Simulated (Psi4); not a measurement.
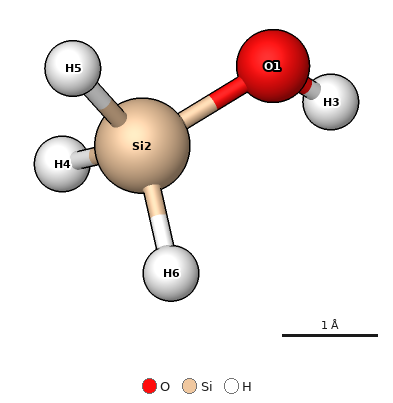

The structure as given in the input (ball-and-stick view, seen at a tilt; atoms are numbered from 1 in the order of the input).

Energy and gradient calculation of SiH$_{4}$O

The run: energy and gradient calculation of SiH$_{4}$O. Method and program: CAM-B3LYP/6-311G**, RKS (Psi4 1.11).

The geometry comes from this level: PBE0-D4/def2-TZVP.

### Input file (job.py)
```python
import psi4

psi4.set_memory('1600 MB')
psi4.set_num_threads(1)
psi4.core.set_output_file('psi4.out', False)

with open('h4osi.xyz') as f:
    atoms = ''.join(f.readlines()[2:])
m = psi4.geometry('0 1\n' + atoms + 'symmetry c1\nno_reorient\nno_com')

psi4.set_options(dict(puream=True, e_convergence=1e-09, d_convergence=1e-08, scf_type='pk', dft_radial_points=99, dft_spherical_points=590))

e, wfn = psi4.gradient("cam-b3lyp/6-311G**", return_wfn=True)
psi4.oeprop(wfn, "QUADRUPOLE", "WIBERG_LOWDIN_INDICES", "LOWDIN_CHARGES")
print('gradient / Eh bohr^-1')
print(e.np.round(6))
print(f'energy = {wfn.energy():.10f} Eh')
```

### File h4osi.xyz
```
6
H4OSi
O      0.636700    -1.030300     0.419000
Si    -0.035700     0.346500    -0.187000
H      0.069100    -1.629200     0.904700
H     -1.128300     0.045700    -1.152800
H      1.060500     1.064900    -0.875600
H     -0.602300     1.202400     0.891700
```

Launched with:
```bash
python job.py
```

### Log
```
gradient() will perform analytic gradient computation.

   => Loading Basis Set <=

    Name: 6-311G**
    Role: ORBITAL
    Keyword: BASIS

         ---------------------------------------------------------
                                   SCF
                              RKS Reference
                        1 Threads,   1525 MiB Core
         ---------------------------------------------------------

  ==> Geometry <==

    Molecular point group: c1
    Full point group: C1

    Geometry (in Angstrom), charge = 0, multiplicity = 1:

       Center              X                  Y                   Z               Mass
    ------------   -----------------  -----------------  -----------------  -----------------
         O            0.636700000000    -1.030300000000     0.419000000000    15.994914619570
         SI          -0.035700000000     0.346500000000    -0.187000000000    27.976926534650
         H            0.069100000000    -1.629200000000     0.904700000000     1.007825032230
         H           -1.128300000000     0.045700000000    -1.152800000000     1.007825032230
         H            1.060500000000     1.064900000000    -0.875600000000     1.007825032230
         H           -0.602300000000     1.202400000000     0.891700000000     1.007825032230

  Running in c1 symmetry.

  Rotational constants: A =      2.32698  B =      0.44220  C =      0.42649 [cm^-1]
  Rotational constants: A =  69761.10441  B =  13256.92052  C =  12785.86914 [MHz]
  Nuclear repulsion =   64.754891777503488

  Charge       = 0
  Multiplicity = 1
  Electrons    = 26
  Nalpha       = 13
  Nbeta        = 13

  ==> Algorithm <==

  SCF Algorithm Type is PK.
  DIIS enabled.
  MOM disabled.
  Fractional occupation disabled.
  Guess Type is SAD.
  Energy threshold   = 1.00e-09
  Density threshold  = 1.00e-08
  Integral threshold = 1.00e-12

  ==> Primary Basis <==

  Basis Set: 6-311G**
    Blend: 6-311G**
    Number of shells: 36
    Number of basis functions: 68
    Number of Cartesian functions: 70
    Spherical Harmonics?: true
    Max angular momentum: 2

  ==> DFT Potential <==

   => LibXC <=

    Version 7.1.2

   => Composite Functional: CAM-B3LYP <=

    CAM-B3LYP Hyb-GGA Exchange-Correlation Functional

    Deriv               =              1
    GGA                 =           TRUE
    Meta                =          FALSE

    Exchange Hybrid     =           TRUE
    MP2 Hybrid          =          FALSE

   => Exchange Functionals <=

    0.3500         Becke 88 [omega = 0.3300]
    0.4600   Short-range recipe for B88 functional - erf [omega = 0.3300]

   => Exact (HF) Exchange <=

    0.4600            HF,LR [omega = 0.3300]
    0.1900               HF

   => Correlation Functionals <=

    0.1900   Vosko, Wilk & Nusair (VWN5)
    0.8100   Lee, Yang & Parr

   => LibXC Density Thresholds  <==

    XC_HYB_GGA_XC_CAM_B3LYP:  1.00E-14

   => Molecular Quadrature <=

    Radial Scheme          =       TREUTLER
    Pruning Scheme         =           NONE
    Nuclear Scheme         =       TREUTLER

    Blocking Scheme        =         OCTREE
    BS radius alpha        =              1
    Pruning alpha          =              1
    Radial Points          =             99
    Spherical Points       =            590
    Total Points           =         336546
    Total Blocks           =           2447
    Max Points             =            256
    Max Functions          =             68
    Weights Tolerance      =       1.00E-15

  ==> Integral Setup <==

  Using in-core PK algorithm.
   Calculation information:
      Number of atoms:                   6
      Number of AO shells:              36
      Number of primitives:             64
      Number of atomic orbitals:        70
      Number of basis functions:        68

      Integral cutoff                 1.00e-12
      Number of threads:                 1

  Performing in-core PK
  Using 8259093 doubles for integral storage.
  We computed 213622 shell quartets total.
  Whereas there are 222111 unique shell quartets.

  Computing range-separated integrals for PK
  We computed 213622 wK shell quartets total.
  Whereas there are 222111 wK unique shell quartets.

  ==> DiskJK: Disk-Based J/K Matrices <==

    J tasked:                  Yes
    K tasked:                  Yes
    wK tasked:                 Yes
    Omega:               3.300E-01
    Memory [MiB]:              600
    Schwarz Cutoff:          1E-12

  Cached 100.0% of DFT collocation blocks in 0.531 [GiB].

  Minimum eigenvalue in the overlap matrix is 1.1157942731E-02.
  Reciprocal condition number of the overlap matrix is 2.2905960659E-03.
    Using symmetric orthogonalization.

  ==> Pre-Iterations <==

  SCF Guess: Superposition of Atomic Densities via on-the-fly atomic UHF (no occupation information).

   -------------------------
    Irrep   Nso     Nmo
   -------------------------
     A         68      68
   -------------------------
    Total      68      68
   -------------------------

  ==> Iterations <==

                        Total Energy        Delta E     RMS |[F,P]|

   @RKS iter SAD:  -366.59637337767674   -3.66596e+02   0.00000e+00
   @RKS iter   1:  -367.00889961125574   -4.12526e-01   9.97821e-03 ADIIS/DIIS
   @RKS iter   2:  -366.90936372502307    9.95359e-02   1.24589e-02 ADIIS/DIIS
   @RKS iter   3:  -367.15603190592179   -2.46668e-01   1.04545e-03 ADIIS/DIIS
   @RKS iter   4:  -367.15738159093866   -1.34969e-03   1.58250e-04 ADIIS/DIIS
   @RKS iter   5:  -367.15741876687900   -3.71759e-05   2.60166e-05 DIIS
   @RKS iter   6:  -367.15742071519543   -1.94832e-06   2.90892e-06 DIIS
   @RKS iter   7:  -367.15742075756845   -4.23730e-08   5.89876e-07 DIIS
   @RKS iter   8:  -367.15742075886703   -1.29859e-09   7.99281e-08 DIIS
   @RKS iter   9:  -367.15742075890375   -3.67208e-11   1.81380e-08 DIIS
   @RKS iter  10:  -367.15742075890523   -1.47793e-12   3.52345e-09 DIIS
  Energy and wave function converged.

  ==> Post-Iterations <==

   Electrons on quadrature grid:
      Ntotal   =   26.0000000746 ; deviation = 7.463e-08

    Orbital Energies [Eh]
    ---------------------

    Doubly Occupied:

       1A    -66.187754     2A    -19.189950     3A     -5.362801
       4A     -3.722751     5A     -3.720634     6A     -3.720511
       7A     -1.087808     8A     -0.647189     9A     -0.545163
      10A     -0.450068    11A     -0.449072    12A     -0.393046
      13A     -0.369983

    Virtual:

      14A      0.038001    15A      0.101505    16A      0.108438
      17A      0.113523    18A      0.120474    19A      0.189995
      20A      0.190965    21A      0.298220    22A      0.339896
      23A      0.390155    24A      0.406153    25A      0.462210
      26A      0.503617    27A      0.608449    28A      0.648956
      29A      0.880494    30A      0.885003    31A      0.886154
      32A      0.921499    33A      0.985402    34A      1.034998
      35A      1.164440    36A      1.173139    37A      1.210252
      38A      1.287722    39A      1.348937    40A      1.410455
      41A      1.482920    42A      1.525310    43A      1.638215
      44A      1.672515    45A      1.675334    46A      1.781368
      47A      1.901913    48A      2.044304    49A      2.145111
      50A      2.153216    51A      2.477647    52A      2.612762
      53A      2.613507    54A      2.679073    55A      2.983432
      56A      3.130300    57A      3.192756    58A      3.392557
      59A      3.805412    60A      4.873532    61A      4.943754
      62A      5.498642    63A      5.666168    64A     11.413608
      65A     11.428020    66A     11.466588    67A     49.878794
      68A    141.005700

    Final Occupation by Irrep:
              A
    DOCC [    13 ]
    NA   [    13 ]
    NB   [    13 ]

  @RKS Final Energy:  -367.15742075890523

   => Energetics <=

    Nuclear Repulsion Energy =             64.7548917775034880
    One-Electron Energy =                -636.1082279473484959
    Two-Electron Energy =                 227.4643060462529718
    DFT Exchange-Correlation Energy =     -23.2683906353132315
    Empirical Dispersion Energy =           0.0000000000000000
    VV10 Nonlocal Energy =                  0.0000000000000000
    Total Energy =                       -367.1574207589051753

Computation Completed

Properties will be evaluated at   0.000000,   0.000000,   0.000000 [a0]

Properties computed using the SCF density matrix

 Multipole Moments:

 ------------------------------------------------------------------------------------
     Multipole            Electronic (a.u.)      Nuclear  (a.u.)        Total (a.u.)
 ------------------------------------------------------------------------------------

 L = 1.  Multiply by 2.5417464519 to convert [e a0] to [Debye]
 Dipole X            :         -8.0702226            7.5452985           -0.5249241
 Dipole Y            :          4.9699546           -5.1166225           -0.1466679
 Dipole Z            :         -0.7300409            0.9486425            0.2186016
 Magnitude           :                                                    0.5872337

 ------------------------------------------------------------------------------------

	total time  =          6 seconds =       0.10 minutes

         ------------------------------------------------------------
                                   SCF GRAD
         ------------------------------------------------------------

  ==> Geometry <==

    Molecular point group: c1
    Full point group: C1

    Geometry (in Angstrom), charge = 0, multiplicity = 1:

       Center              X                  Y                   Z               Mass
    ------------   -----------------  -----------------  -----------------  -----------------
         O            0.636700000000    -1.030300000000     0.419000000000    15.994914619570
         SI          -0.035700000000     0.346500000000    -0.187000000000    27.976926534650
         H            0.069100000000    -1.629200000000     0.904700000000     1.007825032230
         H           -1.128300000000     0.045700000000    -1.152800000000     1.007825032230
         H            1.060500000000     1.064900000000    -0.875600000000     1.007825032230
         H           -0.602300000000     1.202400000000     0.891700000000     1.007825032230

  Nuclear repulsion =   64.754891777503488

  ==> Basis Set <==

  Basis Set: 6-311G**
    Blend: 6-311G**
    Number of shells: 36
    Number of basis functions: 68
    Number of Cartesian functions: 70
    Spherical Harmonics?: true
    Max angular momentum: 2

  ==> DirectJKGrad: Integral-Direct SCF Gradients <==

    Gradient:                    1
    J tasked:                  Yes
    K tasked:                  Yes
    wK tasked:                 Yes
    Omega:               3.300E-01
    Integrals threads:           1
    Schwarz Cutoff:          1E-12

  ==> DFT Potential <==

   => LibXC <=

    Version 7.1.2

   => Composite Functional: CAM-B3LYP <=

    CAM-B3LYP Hyb-GGA Exchange-Correlation Functional

    Deriv               =              1
    GGA                 =           TRUE
    Meta                =          FALSE

    Exchange Hybrid     =           TRUE
    MP2 Hybrid          =          FALSE

   => Exchange Functionals <=

    0.3500         Becke 88 [omega = 0.3300]
    0.4600   Short-range recipe for B88 functional - erf [omega = 0.3300]

   => Exact (HF) Exchange <=

    0.4600            HF,LR [omega = 0.3300]
    0.1900               HF

   => Correlation Functionals <=

    0.1900   Vosko, Wilk & Nusair (VWN5)
    0.8100   Lee, Yang & Parr

   => LibXC Density Thresholds  <==

    XC_HYB_GGA_XC_CAM_B3LYP:  1.00E-14

   => Molecular Quadrature <=

    Radial Scheme          =       TREUTLER
    Pruning Scheme         =           NONE
    Nuclear Scheme         =       TREUTLER

    Blocking Scheme        =         OCTREE
    BS radius alpha        =              1
    Pruning alpha          =              1
    Radial Points          =             99
    Spherical Points       =            590
    Total Points           =         336546
    Total Blocks           =           2447
    Max Points             =            256
    Max Functions          =             68
    Weights Tolerance      =       1.00E-15

  -Total Gradient:
     Atom            X                  Y                   Z
    ------   -----------------  -----------------  -----------------
       1       -0.000140058560     0.003023083739    -0.001678551929
       2        0.000449111625    -0.003945282498     0.002106184785
       3       -0.001053830626     0.001374478919    -0.000504221477
       4       -0.000746409756    -0.001054593950    -0.000817404618
       5        0.001652416205     0.000338810695    -0.000620403098
       6       -0.000160408237     0.000264156033     0.001513816564

	total time  =          1 seconds =       0.02 minutes

Properties will be evaluated at   0.000000,   0.000000,   0.000000 [a0]
OEProp: No title given, name of density matrix used for the following properties is 'SCF density'

 Multipole Moments:

 ------------------------------------------------------------------------------------
     Multipole            Electronic (a.u.)      Nuclear  (a.u.)        Total (a.u.)
 ------------------------------------------------------------------------------------

 L = 1.  Multiply by 2.5417464519 to convert [e a0] to [Debye]
 Dipole X            :         -8.0702226            7.5452985           -0.5249241
 Dipole Y            :          4.9699546           -5.1166225           -0.1466679
 Dipole Z            :         -0.7300409            0.9486425            0.2186016
 Magnitude           :                                                    0.5872337

 L = 2.  Multiply by 1.3450342976 to convert [e a0^2] to [Debye ang]
 Quadrupole XX       :        -38.6250938           21.5199481          -17.1051457
 Quadrupole XY       :         20.0086867          -18.4986046            1.5100821
 Quadrupole XZ       :         -8.2624777            7.5894245           -0.6730533
 Quadrupole YY       :        -69.4660461           55.0271633          -14.4388828
 Quadrupole YZ       :         19.0245284          -20.5249421           -1.5004136
 Quadrupole ZZ       :        -35.3869709           20.0097053          -15.3772655
 Traceless XX        :          9.2009431          -10.6656575           -1.4647144
 Traceless YY        :        -21.6400092           22.8415577            1.2015486
 Traceless ZZ        :         12.4390660          -12.1759002            0.2631658

 ------------------------------------------------------------------------------------
  Lowdin Charges: (a.u.)
   Center  Symbol    Alpha    Beta     Spin     Total
       1     O     4.11500  4.11500  0.00000 -0.23000
       2    SI     6.65116  6.65116  0.00000  0.69768
       3     H     0.48234  0.48234  0.00000  0.03531
       4     H     0.58739  0.58739  0.00000 -0.17479
       5     H     0.57671  0.57671  0.00000 -0.15342
       6     H     0.58739  0.58739  0.00000 -0.17478

  Total alpha = 13.00000, Total beta = 13.00000, Total charge =  0.00000

  Wiberg Bond Indices using Orthogonal Lowdin Orbitals:

  Irrep: 1 Size: 6 x 6

                 1                   2                   3                   4                   5

    1     0.00000000000000     1.20699521227843     1.17937749556788     0.03824663078291     0.02344477416124
    2     1.20699521227843     0.00000000000000     0.06448292769008     0.93898837280529     0.95664706496556
    3     1.17937749556788     0.06448292769008     0.00000000000000     0.00527239720392     0.00995201622836
    4     0.03824663078291     0.93898837280529     0.00527239720392     0.00000000000000     0.01662336912562
    5     0.02344477416124     0.95664706496556     0.00995201622836     0.01662336912562     0.00000000000000
    6     0.03823912731199     0.93898906395637     0.00527725909319     0.01877583344058     0.01661827033478

                 6

    1     0.03823912731199
    2     0.93898906395637
    3     0.00527725909319
    4     0.01877583344058
    5     0.01661827033478
    6     0.00000000000000

  Atomic Valences:

 #  #
 Irrep: 1
      1:    2.486303240102449
      2:    4.106102641695723
      3:    1.264362095783431
      4:    1.017906603358308
      5:    1.023285494815556
      6:    1.017899554136901
```

### Standard output
```
gradient / Eh bohr^-1
[[-0.00014   0.003023 -0.001679]
 [ 0.000449 -0.003945  0.002106]
 [-0.001054  0.001374 -0.000504]
 [-0.000746 -0.001055 -0.000817]
 [ 0.001652  0.000339 -0.00062 ]
 [-0.00016   0.000264  0.001514]]
energy = -367.1574207589 Eh
```

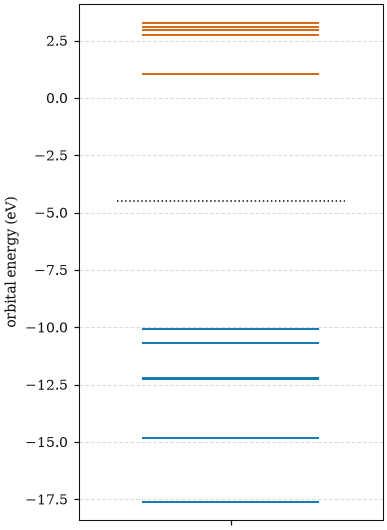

Orbital energies near the frontier; the dotted line parts filled from empty levels, and levels within 0.02 eV of each other stand side by side. Highest filled −10.07 eV, lowest empty 1.03 eV, 11.10 eV apart.

### Summary

```tsv
quantity	value
outcome	converged
total energy	−367.157421 hartree
basis functions	68
largest force	0.231 eV/Å
HOMO	−10.07 eV
LUMO	1.03 eV
dipole moment	1.49 D
hardware	1 thread of AMD EPYC (Zen 5), 24 GiB of memory available, shared host
wall time	8.1 s
peak memory	0.83 GiB
```
